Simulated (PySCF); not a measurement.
## Single-point calculation of C2H6O2

The run: single-point calculation of C2H6O2. Method and program: B3LYP/6-31G*, RKS (PySCF 2.14.0).

A bond length was changed on purpose from its optimised value.

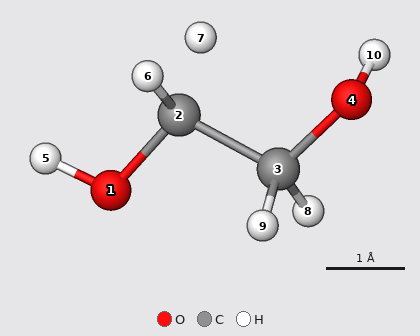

**Figure 1.** The input geometry (ball-and-stick view, seen at a tilt; atoms are numbered from 1 in the order of the input). Sticks are drawn by distance; a stretched bond gets none, so the picture shows separate pieces.

Input (run.py)
```python
from pyscf import gto, dft

mol = gto.Mole()
mol.atom = '''
O       -1.843291       0.047061       0.077916
C       -0.492091       0.449061       0.029616
C        0.314009      -0.556339       0.824516
O        1.686109      -0.232339       0.839416
H       -2.379991       0.710561      -0.359584
H       -0.344291       1.447061       0.462216
H       -0.009800       0.482600      -1.318200
H        0.132709      -1.563339       0.427216
H       -0.020191      -0.548639       1.863916
H        2.038409      -0.356539      -0.045184
'''
mol.verbose = 3
mol.max_memory = 1860
mol.basis = '6-31g*'
mol.build()

mf = dft.RKS(mol, xc='b3lyp')
mf.grids.level = 5
mf.conv_tol = 1e-10
mf.kernel()
if not mf.converged:
    mf = mf.newton().run(mf.mo_coeff, mf.mo_occ)

e_final = mf.e_tot
print('E(%s) = %.9f' % ('B3LYP', e_final))
```

Run on 1 thread of Intel Xeon @ 2.90GHz (Ice Lake), 32 GiB of memory available, shared host.

Launched with:
```bash
OMP_NUM_THREADS=1 python run.py
```

What the program printed
```
[file] SyntaxWarning: invalid escape sequence '\W'
  S = {(paw_set(r)[0], bool(re.search(r"spin_orbit\W+true|paw_fr", str((r.get("files") or {}).get("input") or "")) or re.search("(?i)spin.orbit\W+(value\W+)?(true|yes)|value\W+spin-orbit", json.dumps(r.get("inputs"), default=str)))) for r in records}
converged SCF energy = -230.198759543352
E(B3LYP) = -230.198759543
```

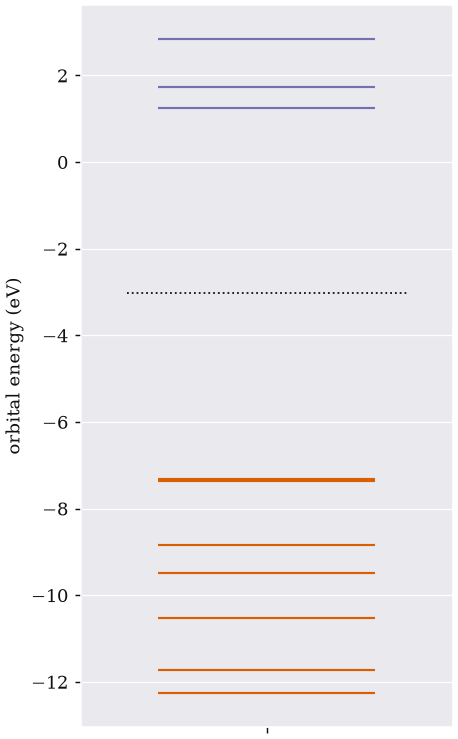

**Figure 2.** Orbital energies near the frontier; the dotted line parts filled from empty levels, and levels within 0.02 eV of each other stand side by side. Highest filled −7.32 eV, lowest empty 1.26 eV, 8.58 eV apart.

Summary

```json
{"quantity": "outcome", "value": "converged"}
{"quantity": "total energy", "value": "−230.198760 hartree"}
{"quantity": "basis functions", "value": "68"}
{"quantity": "HOMO", "value": "−7.32 eV"}
{"quantity": "LUMO", "value": "1.26 eV"}
{"quantity": "dipole moment", "value": "1.85 D"}
{"quantity": "wall time", "value": "13 s"}
{"quantity": "peak memory", "value": "0.35 GiB"}
```
